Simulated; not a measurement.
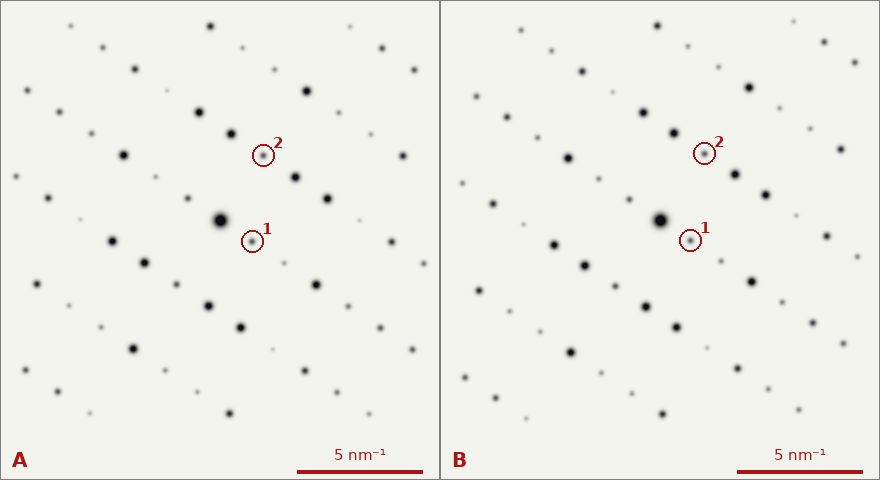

Kinematic electron diffraction patterns (200 kV, B = 0.5 Å², same scale) along [1-10] of the run's own cell, for the start and the end of one relaxation of Cd2P with DFT r2SCAN, scalar-relativistic, plane waves, PAW. k mesh 8×8×6. The start is a generated model structure, and the relaxation ends in the nearest stationary point of its symmetry, not necessarily the ground state. Spot 1 is 0 0 -1 and spot 2 is 1 1 0 in both.

Start structure:

```
CELL_PARAMETERS angstrom
4.52977 0.00000 0.00000
0.00000 4.52977 0.00000
0.00000 0.00000 6.43108
ATOMIC_POSITIONS crystal
Cd 0.00000 0.00000 0.00000
Cd 0.50000 0.50000 0.00000
Cd 0.00000 0.50000 0.35223
Cd 0.50000 0.00000 0.64777
P 0.00000 0.50000 0.75615
P 0.50000 0.00000 0.24385
```

Question: Which pattern belongs to the start structure, and which to the relaxed one?

Answer: A is the start: its cell gives d(1) = 6.431 Å, d(2) = 3.203 Å and an angle of 90.0°. B is the relaxed structure, with d(1) = 6.749 Å (+4.9 %), d(2) = 3.117 Å (-2.7 %) and 90.0°.

Question: What did the relaxation do to the structure and the energy?

Answer: The volume changed by -0.6 % to 21.85 Å³ an atom; with the mean shift removed, the atoms moved by up to 0.06 Å relative to the cell; the space group stayed P4/nmm (No. 129); the free energy fell by 2.8 meV an atom. Relaxed cell: a = 4.408 Å, b = 4.408 Å, c = 6.749 Å, α = 90.00°, β = 90.00°, γ = 90.00°.

Timing: the r2SCAN cell relaxation behind this (6 atoms in its input) took 4.4 min on one thread of Intel Xeon Platinum 8581C (Emerald Rapids), with a peak memory of 0.94 GiB. The command was `dft run input.yaml --threads 1 --pin off --max-ram 2560MiB --backend cpu --events-out ev --progress --plain --runs-dir out`. The host was shared, so the time is rough. The program was a development build.
